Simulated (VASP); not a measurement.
# Bands of Au(110) along high-symmetry lines

Au(110) as a slab 7 Å thick, with a = 4.080 Å and b = 2.885 Å in the plane. The plot shows bands taken from a PBE calculation by VASP (a plane-wave cutoff of 300 eV and 12 × 18 × 1 k-points). Dots are the computed points. Zero is the Fermi level.

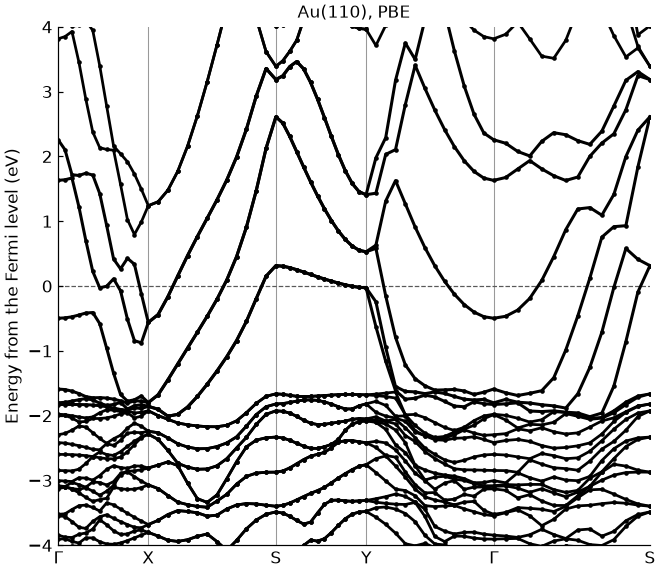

There is no gap: six bands pass through the Fermi level on the path. The lowest of them runs from −2.02 eV between S and Γ (about 38 % of the way from S) to 0.31 eV at S. Another, higher up, runs from −2.01 eV between X and S (about 15 % of the way from X) to 0.58 eV between S and Γ (about 15 % of the way from S). Spin–orbit coupling is left out.

The run (VASP, SCF, bands and DOS, PBE, Au, 6 atoms, k-mesh 12×18×1, cutoff 300 eV) took 98 s on 2 MPI ranks of Intel Xeon 6975P-C (Granite Rapids), shared host.
